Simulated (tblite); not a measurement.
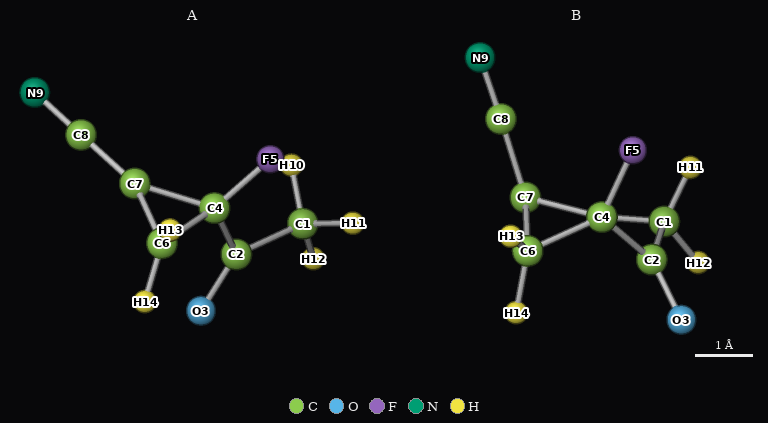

Two geometries of C6H5FNO (multiplicity 2), drawn at one scale. One is the start of a relaxation, the other its converged end. A ball-and-stick model, seen from a free direction.

Level of theory: GFN2-xTB geometry optimisation, gas phase (tblite). 

Which of the two is the end point?

Answer. Structure A is the relaxed one. The atom that moves furthest after the best rigid fit is O3 (1.97 Å). Largest moves by element: O 1.97 Å, H 1.57 Å, N 1.41 Å, C 0.73 Å, F 0.49 Å. Some distances before and after: C7–C8 1.474 → 1.338 Å, C4–C7 1.559 → 1.473 Å, C6–H14 1.150 → 1.086 Å, C1–H10 1.138 → 1.089 Å. Among the angles between lasting bonds that change: C6–C7–C8 116.1° → 151.6°, C4–C7–C8 111.6° → 146.0°, C2–C4–C7 108.4° → 118.6°. Groups turn about C2–C4 by about 70°. The energy falls by 1.537 eV in 149 geometry steps.

Run time: the GFN2-xTB geometry optimisation behind this (14 atoms in its input) took 0.95 s (wall time) on one thread of Arm Neoverse V1, with a peak memory of 0.17 GiB. The host was shared, so the time is rough.
